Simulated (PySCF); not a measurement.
# C₄H₇FSi: core binding energies at several levels of theory, part 4 of 4

PySCF 2.14.0. Atoms count from 0. Earlier steps stand in the parts before.

**9. Core-electron binding energies: SCAN, X2C**

The job: settings as JSON, then the geometry in Å.

```
{"job": {"kind": "xps", "basis": "def2-TZVP"}, "charge": 0, "multiplicity": 1}
C      3.107957    -0.501549     0.725305
C      1.951397    -0.163346     0.846035
C      0.551659     0.226592     0.960897
C     -0.316446    -0.284369    -0.196954
Si    -2.106998     0.237438    -0.082959
F     -2.157167     1.867252    -0.051716
H      4.136776    -0.794056     0.625258
H      0.489513     1.327133     1.014110
H      0.156283    -0.142757     1.923475
H     -0.278431    -1.386826    -0.246402
H      0.088182     0.075135    -1.158463
H     -2.737715    -0.249450     1.178111
H     -2.879033    -0.228429    -1.268874
```

Level: delta-SCF UKS SCAN, def2-TZVP on the ionised atom, pcseg-1 elsewhere, spin-free X2C.

What it wrote:

```text
ground state, core basis on atom 0 (C), 140 functions
  cycle   1  E = -546.40371496  |g| = 6.57e-01
  cycle   2  E = -546.29051370  |g| = 1.04e+00
  cycle   3  E = -546.49446134  |g| = 1.58e-01
  cycle   4  E = -546.49908434  |g| = 4.50e-02
  cycle   5  E = -546.49928268  |g| = 3.44e-02
  cycle   6  E = -546.49958124  |g| = 7.92e-03
  cycle   7  E = -546.49959846  |g| = 2.20e-03
  cycle   8  E = -546.49959822  |g| = 5.10e-04
  cycle   9  E = -546.49959912  |g| = 9.32e-05
  E(ground) = -546.53478788 Eh
hole in C 1s of atom 0
  cycle   1  E = -535.26223846  |g| = 1.46e+00
  cycle   2  E = -531.43024879  |g| = 2.42e+00
  cycle   3  E = -535.42260049  |g| = 8.11e-01
  cycle   4  E = -535.55949627  |g| = 7.31e-01
  cycle   5  E = -535.79049158  |g| = 2.38e-01
  cycle   6  E = -535.81550239  |g| = 7.51e-02
  cycle   7  E = -535.81848226  |g| = 2.45e-02
  cycle   8  E = -535.81887425  |g| = 1.25e-02
  cycle   9  E = -535.81905713  |g| = 8.06e-03
  cycle  10  E = -535.81919757  |g| = 5.30e-03
  cycle  11  E = -535.81926347  |g| = 1.85e-03
  cycle  12  E = -535.81926856  |g| = 6.27e-04
  cycle  13  E = -535.81926989  |g| = 2.29e-04
  E(ion) = -535.85318635 Eh   <S^2> = 0.8268   hole on atom = 1.000   binding energy = 290.661 eV
ground state, core basis on atom 1 (C), 140 functions
  cycle   1  E = -546.49999564  |g| = 3.58e-02
  cycle   2  E = -546.49793535  |g| = 9.52e-02
  cycle   3  E = -546.50030882  |g| = 8.37e-03
  cycle   4  E = -546.50032613  |g| = 1.75e-03
  cycle   5  E = -546.50032617  |g| = 5.34e-04
  cycle   6  E = -546.50032795  |g| = 2.63e-04
  E(ground) = -546.53578497 Eh
hole in C 1s of atom 1
  cycle   1  E = -535.25204998  |g| = 1.47e+00
  cycle   2  E = -532.39759034  |g| = 2.22e+00
  cycle   3  E = -535.54356856  |g| = 6.18e-01
  cycle   4  E = -535.65929609  |g| = 5.64e-01
  cycle   5  E = -535.77510139  |g| = 2.18e-01
  cycle   6  E = -535.79681175  |g| = 8.86e-02
  cycle   7  E = -535.80076540  |g| = 2.70e-02
  cycle   8  E = -535.80123653  |g| = 1.22e-02
  cycle   9  E = -535.80157173  |g| = 8.48e-03
  cycle  10  E = -535.80182371  |g| = 5.02e-03
  cycle  11  E = -535.80191460  |g| = 2.23e-03
  cycle  12  E = -535.80192415  |g| = 9.24e-04
  cycle  13  E = -535.80192449  |g| = 4.90e-04
  E(ion) = -535.83582692 Eh   <S^2> = 0.8640   hole on atom = 1.000   binding energy = 291.161 eV
ground state, core basis on atom 2 (C), 140 functions
  cycle   1  E = -546.49688244  |g| = 2.60e-02
  cycle   2  E = -546.49615867  |g| = 5.78e-02
  cycle   3  E = -546.49701838  |g| = 1.11e-02
  cycle   4  E = -546.49705005  |g| = 2.71e-03
  cycle   5  E = -546.49705265  |g| = 4.51e-04
  E(ground) = -546.53130885 Eh
hole in C 1s of atom 2
  cycle   1  E = -535.21272918  |g| = 1.47e+00
  cycle   2  E = -534.33848735  |g| = 1.81e+00
  cycle   3  E = -535.48882546  |g| = 7.19e-01
  cycle   4  E = -535.62828673  |g| = 4.93e-01
  cycle   5  E = -535.75827994  |g| = 6.81e-02
  cycle   6  E = -535.76041260  |g| = 2.25e-02
  cycle   7  E = -535.76070795  |g| = 6.93e-03
  cycle   8  E = -535.76074340  |g| = 5.73e-03
  cycle   9  E = -535.76076739  |g| = 2.73e-03
  cycle  10  E = -535.76078419  |g| = 1.86e-03
  cycle  11  E = -535.76079593  |g| = 1.34e-03
  cycle  12  E = -535.76080366  |g| = 8.69e-04
  cycle  13  E = -535.76080901  |g| = 4.48e-04
  E(ion) = -535.79429439 Eh   <S^2> = 0.7722   hole on atom = 1.000   binding energy = 292.169 eV
ground state, core basis on atom 3 (C), 140 functions
  cycle   1  E = -546.49766205  |g| = 1.98e-02
  cycle   2  E = -546.49761440  |g| = 2.32e-02
  cycle   3  E = -546.49774151  |g| = 5.46e-03
  cycle   4  E = -546.49774044  |g| = 4.87e-03
  cycle   5  E = -546.49774781  |g| = 7.22e-04
  cycle   6  E = -546.49774772  |g| = 2.02e-04
  E(ground) = -546.53218331 Eh
hole in C 1s of atom 3
  cycle   1  E = -535.24154018  |g| = 1.47e+00
  cycle   2  E = -534.31210068  |g| = 1.82e+00
  cycle   3  E = -535.64111605  |g| = 5.59e-01
  cycle   4  E = -535.65366461  |g| = 5.17e-01
  cycle   5  E = -535.79440599  |g| = 1.13e-01
  cycle   6  E = -535.80034845  |g| = 4.60e-02
  cycle   7  E = -535.80109619  |g| = 1.37e-02
  cycle   8  E = -535.80117158  |g| = 3.74e-03
  cycle   9  E = -535.80118509  |g| = 1.58e-03
  cycle  10  E = -535.80118704  |g| = 8.69e-04
  cycle  11  E = -535.80118780  |g| = 4.69e-04
  E(ion) = -535.83471275 Eh   <S^2> = 0.7676   hole on atom = 1.000   binding energy = 291.093 eV
ground state, core basis on atom 4 (Si), 142 functions
  cycle   1  E = -546.52976502  |g| = 5.09e-02
  cycle   2  E = -546.52960503  |g| = 5.35e-02
  cycle   3  E = -546.53004332  |g| = 1.77e-02
  cycle   4  E = -546.53009181  |g| = 3.46e-03
  cycle   5  E = -546.53009284  |g| = 2.30e-03
  cycle   6  E = -546.53009338  |g| = 6.01e-04
  cycle   7  E = -546.53009411  |g| = 1.24e-04
  E(ground) = -546.52335502 Eh
hole in Si 1s of atom 4
  cycle   1  E = -477.54541848  |g| = 2.95e+00
  cycle   2  E = -473.19349802  |g| = 2.79e+00
  cycle   3  E = -450.44090561  |g| = 4.84e+00
  cycle   4  E = -477.90524280  |g| = 1.00e+00
  cycle   5  E = -478.14969951  |g| = 9.52e-01
  cycle   6  E = -478.46020156  |g| = 1.13e-01
  cycle   7  E = -478.45460245  |g| = 1.76e-01
  cycle   8  E = -478.47015279  |g| = 4.97e-02
  cycle   9  E = -478.47132644  |g| = 1.40e-02
  cycle  10  E = -478.47142596  |g| = 3.32e-03
  cycle  11  E = -478.47143267  |g| = 9.31e-04
  cycle  12  E = -478.47143262  |g| = 3.68e-04
  E(ion) = -478.47394504 Eh   <S^2> = 0.7519   hole on atom = 1.000   binding energy = 1851.719 eV
hole in Si 2p of atom 4
  cycle   1  E = -542.22152189  |g| = 1.18e+00
  cycle   2  E = -539.38411519  |g| = 2.09e+00
  cycle   3  E = -542.21847703  |g| = 6.84e-01
  cycle   4  E = -542.51406316  |g| = 1.64e-01
  cycle   5  E = -542.49476510  |g| = 2.56e-01
  cycle   6  E = -542.52687045  |g| = 6.72e-02
  cycle   7  E = -542.52914419  |g| = 2.15e-02
  cycle   8  E = -542.52931005  |g| = 6.60e-03
  cycle   9  E = -542.52932524  |g| = 2.82e-03
  cycle  10  E = -542.52932835  |g| = 6.56e-04
  cycle  11  E = -542.52932905  |g| = 1.55e-04
  E(ion) = -542.53651693 Eh   <S^2> = 0.7511   hole on atom = 1.003   binding energy = 108.487 eV
  2p3/2 = 108.214 eV   2p1/2 = 108.830 eV
ground state, core basis on atom 5 (F), 140 functions
  cycle   1  E = -546.53537449  |g| = 7.41e-02
  cycle   2  E = -546.53403010  |g| = 1.20e-01
  cycle   3  E = -546.53602858  |g| = 1.25e-02
  cycle   4  E = -546.53605285  |g| = 4.01e-03
  cycle   5  E = -546.53605485  |g| = 3.18e-03
  cycle   6  E = -546.53605745  |g| = 2.63e-04
  E(ground) = -546.57371418 Eh
hole in F 1s of atom 5
  cycle   1  E = -520.19553688  |g| = 2.46e+00
  cycle   2  E = -518.81487863  |g| = 2.10e+00
  cycle   3  E = -515.35855390  |g| = 2.50e+00
  cycle   4  E = -520.99372342  |g| = 3.80e-01
  cycle   5  E = -521.04311165  |g| = 1.69e-01
  cycle   6  E = -521.05603337  |g| = 8.41e-02
  cycle   7  E = -521.05819630  |g| = 6.34e-02
  cycle   8  E = -521.06005238  |g| = 2.33e-02
  cycle   9  E = -521.06034932  |g| = 3.73e-03
  cycle  10  E = -521.06035774  |g| = 8.52e-04
  cycle  11  E = -521.06035769  |g| = 3.56e-04
  E(ion) = -521.10535045 Eh   <S^2> = 0.7559   hole on atom = 1.000   binding energy = 693.029 eV
```

Wall time 44 s (1 thread of Intel Xeon Platinum 8488C, shared host); peak memory 0.56 GiB.

The holes in one table. −ε is the ground-state orbital energy:

| hole | stands for | environment | ΔSCF (eV; 2p as the shell's mean) | −ε (eV) | ⟨S²⟩ |
| --- | --- | --- | --- | --- | --- |
| C1s on C0 | C0 | terminal alkyne carbon | 290.66 | 273.4 | 0.827 |
| C1s on C1 | C1 | alkyne carbon | 291.16 (doubtful) | 273.7 | 0.864 |
| C1s on C2 | C2 | propargylic sp3 CH2 | 292.17 | 274.7 | 0.772 |
| C1s on C3 | C3 | sp3 CH2 bonded to Si | 291.09 | 273.9 | 0.768 |
| Si1s on Si4 | Si4 | silicon bonded to C, F, 2 H | 1851.72 | 1795.4 | 0.752 |
| Si2p on Si4 | Si4 | silicon bonded to C, F, 2 H | 108.42 | 97.2 | 0.751 |
| F1s on F5 | F5 | fluorine bonded to Si | 693.03 | 666.4 | 0.756 |

Doubtful: the ion did not converge, its hole moved, or its ⟨S²⟩ is well above 0.75.

With the spin-orbit splitting: Si4 2p3/2 108.21, 2p1/2 108.83 eV. The table gives each 2p level as the mean over the whole 2p shell (two parts 2p3/2, one part 2p1/2), which differs a little from the single hole in the log.

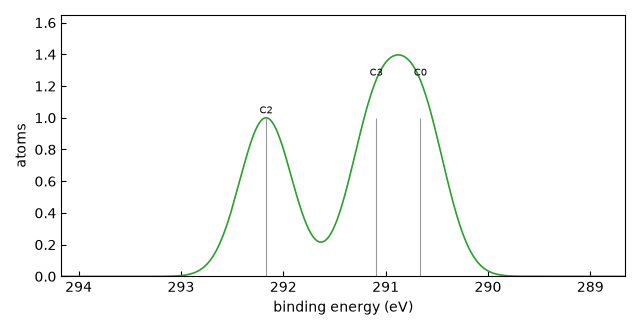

The C1s photoelectron lines, weighted by the number of atoms. Only 3 of the 4 C atoms are covered by sound results. Lines are broadened to a width of 0.60 eV (Gaussian).

**10. Core holes by ΔSCF: SCAN, non-relativistic**

The job, as its differences from that of step 9:

```diff
@@ -1,2 +1,2 @@
-{"job": {"kind": "xps", "basis": "def2-TZVP"}, "charge": 0, "multiplicity": 1}
+{"job": {"kind": "xps", "x2c": false}, "charge": 0, "multiplicity": 1}
 C      3.107957    -0.501549     0.725305
```

With the program's defaults for keys left out, this is: delta-SCF UKS SCAN, pcX-2 on the ionised atom, pcseg-1 elsewhere, non-relativistic.

What it wrote:

```text
ground state, core basis on atom 0 (C), 154 functions
  cycle   1  E = -545.71455194  |g| = 6.56e-01
  cycle   2  E = -545.60597276  |g| = 1.02e+00
  cycle   3  E = -545.80427332  |g| = 1.58e-01
  cycle   4  E = -545.80873516  |g| = 4.61e-02
  cycle   5  E = -545.80896523  |g| = 3.31e-02
  cycle   6  E = -545.80923687  |g| = 8.87e-03
  cycle   7  E = -545.80925670  |g| = 2.28e-03
  cycle   8  E = -545.80925843  |g| = 5.25e-04
  cycle   9  E = -545.80925817  |g| = 9.15e-05
  E(ground) = -545.84409008 Eh
hole in C 1s of atom 0
  cycle   1  E = -534.57407696  |g| = 1.50e+00
  cycle   2  E = -530.68470184  |g| = 2.59e+00
  cycle   3  E = -534.76714416  |g| = 8.04e-01
  cycle   4  E = -534.88993574  |g| = 7.43e-01
  cycle   5  E = -535.12061193  |g| = 2.40e-01
  cycle   6  E = -535.14553596  |g| = 7.02e-02
  cycle   7  E = -535.14821034  |g| = 2.46e-02
  cycle   8  E = -535.14863085  |g| = 1.28e-02
  cycle   9  E = -535.14880978  |g| = 8.45e-03
  cycle  10  E = -535.14893918  |g| = 5.39e-03
  cycle  11  E = -535.14899587  |g| = 1.85e-03
  cycle  12  E = -535.14900321  |g| = 5.36e-04
  cycle  13  E = -535.14900276  |g| = 1.86e-04
  E(ion) = -535.18277503 Eh   <S^2> = 0.8333   hole on atom = 1.000   binding energy = 290.109 eV
ground state, core basis on atom 1 (C), 154 functions
  cycle   1  E = -545.80944525  |g| = 4.98e-02
  cycle   2  E = -545.80775431  |g| = 8.68e-02
  cycle   3  E = -545.80952487  |g| = 2.74e-02
  cycle   4  E = -545.80970896  |g| = 6.84e-03
  cycle   5  E = -545.80972499  |g| = 6.47e-04
  cycle   6  E = -545.80972509  |g| = 2.77e-04
  E(ground) = -545.84483029 Eh
hole in C 1s of atom 1
  cycle   1  E = -534.56322230  |g| = 1.51e+00
  cycle   2  E = -531.62703860  |g| = 2.41e+00
  cycle   3  E = -534.89814254  |g| = 5.86e-01
  cycle   4  E = -534.96232309  |g| = 6.14e-01
  cycle   5  E = -535.10682440  |g| = 2.11e-01
  cycle   6  E = -535.12611848  |g| = 8.32e-02
  cycle   7  E = -535.12959479  |g| = 2.75e-02
  cycle   8  E = -535.13014889  |g| = 1.35e-02
  cycle   9  E = -535.13052962  |g| = 8.76e-03
  cycle  10  E = -535.13076735  |g| = 5.21e-03
  cycle  11  E = -535.13083708  |g| = 2.31e-03
  cycle  12  E = -535.13084655  |g| = 7.72e-04
  cycle  13  E = -535.13084657  |g| = 4.85e-04
  E(ion) = -535.16459151 Eh   <S^2> = 0.8750   hole on atom = 1.000   binding energy = 290.624 eV
ground state, core basis on atom 2 (C), 154 functions
  cycle   1  E = -545.80569866  |g| = 4.28e-02
  cycle   2  E = -545.80522896  |g| = 4.73e-02
  cycle   3  E = -545.80547084  |g| = 3.58e-02
  cycle   4  E = -545.80580226  |g| = 8.62e-03
  cycle   5  E = -545.80582181  |g| = 4.85e-04
  E(ground) = -545.83984860 Eh
hole in C 1s of atom 2
  cycle   1  E = -534.52340675  |g| = 1.51e+00
  cycle   2  E = -533.61016519  |g| = 1.94e+00
  cycle   3  E = -534.85885436  |g| = 6.65e-01
  cycle   4  E = -534.93801964  |g| = 5.19e-01
  cycle   5  E = -535.08423340  |g| = 7.37e-02
  cycle   6  E = -535.08648167  |g| = 2.26e-02
  cycle   7  E = -535.08677149  |g| = 7.73e-03
  cycle   8  E = -535.08681609  |g| = 5.97e-03
  cycle   9  E = -535.08684045  |g| = 2.97e-03
  cycle  10  E = -535.08686230  |g| = 2.01e-03
  cycle  11  E = -535.08687794  |g| = 1.42e-03
  cycle  12  E = -535.08688600  |g| = 9.50e-04
  cycle  13  E = -535.08689260  |g| = 4.89e-04
  E(ion) = -535.12043618 Eh   <S^2> = 0.7747   hole on atom = 1.000   binding energy = 291.690 eV
ground state, core basis on atom 3 (C), 154 functions
  cycle   1  E = -545.80645377  |g| = 4.15e-02
  cycle   2  E = -545.80641411  |g| = 2.25e-02
  cycle   3  E = -545.80646985  |g| = 1.64e-02
  cycle   4  E = -545.80651627  |g| = 7.64e-03
  cycle   5  E = -545.80653462  |g| = 9.14e-04
  cycle   6  E = -545.80653387  |g| = 1.99e-04
  E(ground) = -545.84075007 Eh
hole in C 1s of atom 3
  cycle   1  E = -534.55306524  |g| = 1.51e+00
  cycle   2  E = -533.57516527  |g| = 1.98e+00
  cycle   3  E = -535.00171419  |g| = 5.05e-01
  cycle   4  E = -534.97264956  |g| = 5.29e-01
  cycle   5  E = -535.12207865  |g| = 1.15e-01
  cycle   6  E = -535.12799213  |g| = 4.43e-02
  cycle   7  E = -535.12866336  |g| = 1.51e-02
  cycle   8  E = -535.12874447  |g| = 5.63e-03
  cycle   9  E = -535.12876207  |g| = 1.60e-03
  cycle  10  E = -535.12876455  |g| = 9.81e-04
  cycle  11  E = -535.12876639  |g| = 4.75e-04
  E(ion) = -535.16235531 Eh   <S^2> = 0.7691   hole on atom = 1.000   binding energy = 290.574 eV
ground state, core basis on atom 4 (Si), 165 functions
  cycle   1  E = -545.84959224  |g| = 3.57e-02
  cycle   2  E = -545.84963939  |g| = 2.46e-02
  cycle   3  E = -545.84975240  |g| = 8.31e-03
  cycle   4  E = -545.84975601  |g| = 7.52e-03
  cycle   5  E = -545.84976880  |g| = 1.72e-03
  cycle   6  E = -545.84976914  |g| = 3.26e-04
  E(ground) = -545.84367579 Eh
hole in Si 1s of atom 4
  cycle   1  E = -477.05345884  |g| = 4.32e+00
  cycle   2  E = -472.96959781  |g| = 3.11e+00
  cycle   3  E = -442.11775073  |g| = 6.19e+00
  cycle   4  E = -472.40465028  |g| = 2.66e+00
  cycle   5  E = -477.95390571  |g| = 5.42e-01
  cycle   6  E = -477.99915874  |g| = 4.91e-01
  cycle   7  E = -478.08587074  |g| = 1.27e-01
  cycle   8  E = -478.08826456  |g| = 1.05e-01
  cycle   9  E = -478.09388536  |g| = 2.80e-02
  cycle  10  E = -478.09429950  |g| = 5.58e-03
  cycle  11  E = -478.09431504  |g| = 9.89e-04
  cycle  12  E = -478.09431474  |g| = 5.94e-04
  cycle  13  E = -478.09431652  |g| = 1.64e-04
  E(ion) = -478.09635990 Eh   <S^2> = 0.7522   hole on atom = 1.000   binding energy = 1843.498 eV
hole in Si 2p of atom 4
  cycle   1  E = -541.54571113  |g| = 1.22e+00
  cycle   2  E = -539.06583246  |g| = 2.00e+00
  cycle   3  E = -541.52505342  |g| = 7.11e-01
  cycle   4  E = -541.84207385  |g| = 1.70e-01
  cycle   5  E = -541.81739577  |g| = 2.79e-01
  cycle   6  E = -541.85622652  |g| = 6.99e-02
  cycle   7  E = -541.85862016  |g| = 2.29e-02
  cycle   8  E = -541.85880575  |g| = 7.52e-03
  cycle   9  E = -541.85882541  |g| = 3.07e-03
  cycle  10  E = -541.85882878  |g| = 7.70e-04
  cycle  11  E = -541.85882881  |g| = 1.64e-04
  E(ion) = -541.86552664 Eh   <S^2> = 0.7514   hole on atom = 1.002   binding energy = 108.251 eV
  2p3/2 = 107.980 eV   2p1/2 = 108.601 eV
ground state, core basis on atom 5 (F), 154 functions
  cycle   1  E = -545.84537653  |g| = 6.92e-02
  cycle   2  E = -545.84495598  |g| = 7.30e-02
  cycle   3  E = -545.84560102  |g| = 2.88e-02
  cycle   4  E = -545.84569605  |g| = 8.29e-03
  cycle   5  E = -545.84570848  |g| = 4.65e-03
  cycle   6  E = -545.84571393  |g| = 3.34e-04
  E(ground) = -545.88369267 Eh
hole in F 1s of atom 5
  cycle   1  E = -519.53185005  |g| = 2.58e+00
  cycle   2  E = -518.11902541  |g| = 2.37e+00
  cycle   3  E = -515.98854829  |g| = 2.25e+00
  cycle   4  E = -520.38116891  |g| = 3.15e-01
  cycle   5  E = -520.40918616  |g| = 1.46e-01
  cycle   6  E = -520.42044655  |g| = 5.34e-02
  cycle   7  E = -520.42187642  |g| = 2.31e-02
  cycle   8  E = -520.42193795  |g| = 2.10e-02
  cycle   9  E = -520.42217319  |g| = 3.31e-03
  cycle  10  E = -520.42217842  |g| = 7.03e-04
  cycle  11  E = -520.42217885  |g| = 2.94e-04
  E(ion) = -520.46674326 Eh   <S^2> = 0.7565   hole on atom = 1.000   binding energy = 691.630 eV
```

Run time: 46 s. Hardware: 1 thread of Intel Xeon Platinum 8488C, shared host; peak memory 0.63 GiB.

The holes in one table. −ε is the ground-state orbital energy:

| hole | stands for | environment | ΔSCF (eV; 2p as the shell's mean) | −ε (eV) | ⟨S²⟩ |
| --- | --- | --- | --- | --- | --- |
| C1s on C0 | C0 | terminal alkyne carbon | 290.11 | 273.4 | 0.833 |
| C1s on C1 | C1 | alkyne carbon | 290.62 (doubtful) | 273.7 | 0.875 |
| C1s on C2 | C2 | propargylic sp3 CH2 | 291.69 | 274.7 | 0.775 |
| C1s on C3 | C3 | sp3 CH2 bonded to Si | 290.57 | 273.9 | 0.769 |
| Si1s on Si4 | Si4 | silicon bonded to C, F, 2 H | 1843.50 | 1790.2 | 0.752 |
| Si2p on Si4 | Si4 | silicon bonded to C, F, 2 H | 108.19 | 97.2 | 0.751 |
| F1s on F5 | F5 | fluorine bonded to Si | 691.63 | 665.7 | 0.757 |

Doubtful: the ion did not converge, its hole moved, or its ⟨S²⟩ is well above 0.75. Rows just under that mark are hardly safer.

With the spin-orbit splitting: Si4 2p3/2 107.98, 2p1/2 108.60 eV. The table gives each 2p level as the mean over the whole 2p shell (two parts 2p3/2, one part 2p1/2), which differs a little from the single hole in the log.

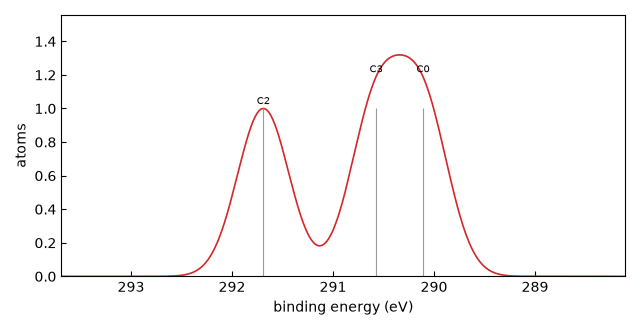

The C1s photoelectron lines, weighted by the number of atoms. Only 3 of the 4 C atoms are covered by sound results. Lines are broadened to a width of 0.60 eV (Gaussian).

**11. Results**

What follows sums up all 4 parts.

| quantity | value |
| --- | --- |
| point group | C1 |
| rotational constants (main isotopes) | 9.19, 1.11, 1.05 GHz |
| C1s binding energies, SCAN/pcX-2 (standing for 3 of 4 atoms) | C2 291.80, C3 290.68, C0 290.21 eV |
| Si1s binding energies, SCAN/pcX-2 | Si4 1847.84 eV |
| Si2p binding energies, SCAN/pcX-2 | Si4 108.14 eV |
| F1s binding energies, SCAN/pcX-2 | F5 692.27 eV |
| C1s binding energies, B3LYP/pcX-2 | C2 291.84, C1 290.92, C3 290.72, C0 290.42 eV |
| Si1s binding energies, B3LYP/pcX-2 | Si4 1846.53 eV |
| Si2p binding energies, B3LYP/pcX-2 | Si4 108.15 eV |
| F1s binding energies, B3LYP/pcX-2 | F5 691.95 eV |
| C1s binding energies, PBE0/pcX-2 | C2 291.33, C1 290.39, C3 290.24, C0 289.86 eV |
| Si1s binding energies, PBE0/pcX-2 | Si4 1845.67 eV |
| Si2p binding energies, PBE0/pcX-2 | Si4 107.80 eV |
| F1s binding energies, PBE0/pcX-2 | F5 691.32 eV |
| C1s binding energies, PBE/pcX-2 | C2 290.92, C1 289.95, C3 289.85, C0 289.42 eV |
| Si1s binding energies, PBE/pcX-2 | Si4 1844.44 eV |
| Si2p binding energies, PBE/pcX-2 | Si4 107.41 eV |
| F1s binding energies, PBE/pcX-2 | F5 691.08 eV |
| C1s binding energies, HF/pcX-2 (standing for 2 of 4 atoms) | C2 291.67, C3 290.48 eV |
| Si1s binding energies, HF/pcX-2 | Si4 1848.91 eV |
| Si2p binding energies, HF/pcX-2 | Si4 107.74 eV |
| F1s binding energies, HF/pcX-2 | F5 691.43 eV |
| C1s binding energies, SCAN/pcX-1 (standing for 3 of 4 atoms) | C2 291.80, C3 290.68, C0 290.28 eV |
| Si1s binding energies, SCAN/pcX-1 | Si4 1847.97 eV |
| Si2p binding energies, SCAN/pcX-1 | Si4 108.38 eV |
| F1s binding energies, SCAN/pcX-1 | F5 692.47 eV |
| C1s binding energies, SCAN/def2-TZVP (standing for 3 of 4 atoms) | C2 292.17, C3 291.09, C0 290.66 eV |
| Si1s binding energies, SCAN/def2-TZVP | Si4 1851.72 eV |
| Si2p binding energies, SCAN/def2-TZVP | Si4 108.42 eV |
| F1s binding energies, SCAN/def2-TZVP | F5 693.03 eV |
| C1s binding energies, SCAN/pcX-2, non-relativistic (standing for 3 of 4 atoms) | C2 291.69, C3 290.57, C0 290.11 eV |
| Si1s binding energies, SCAN/pcX-2, non-relativistic | Si4 1843.50 eV |
| Si2p binding energies, SCAN/pcX-2, non-relativistic | Si4 108.19 eV |
| F1s binding energies, SCAN/pcX-2, non-relativistic | F5 691.63 eV |

Single values in the summary come from the first sound run of each kind (SCAN/pcX-2), which need not be the best level. The start of the PBE0/def2-SVP relaxation was shaken at random by about 0.01 Å, so part of the energy gained, and of the first lengths quoted, undoes that. The optimisation took 6 steps and gained 0.204 eV; among the close pairs (by a distance rule), C3–Si4 changed most, from 1.929 to 1.869 Å. No frequency check was run at this level, so the end point may be a saddle. At SCAN/pcX-2: C2 (propargylic sp3 CH2) binds its C1s electron 1.58 eV more tightly than C0 (terminal alkyne carbon). Only 3 of the 4 C atoms are covered by sound results. At B3LYP/pcX-2: The C1s levels kept as sound span 1.42 eV, from C0 (terminal alkyne carbon) up to C2 (propargylic sp3 CH2). At PBE/pcX-2: C2 (propargylic sp3 CH2) binds its C1s electron 1.49 eV more tightly than C0 (terminal alkyne carbon). At HF/pcX-2: C2 (propargylic sp3 CH2) binds its C1s electron 1.19 eV more tightly than C3 (sp3 CH2 bonded to Si). Only 2 of the 4 C atoms are covered by sound results. At SCAN/pcX-1: C2 (propargylic sp3 CH2) binds its C1s electron 1.52 eV more tightly than C0 (terminal alkyne carbon). At SCAN/def2-TZVP: C2 (propargylic sp3 CH2) binds its C1s electron 1.51 eV more tightly than C0 (terminal alkyne carbon).
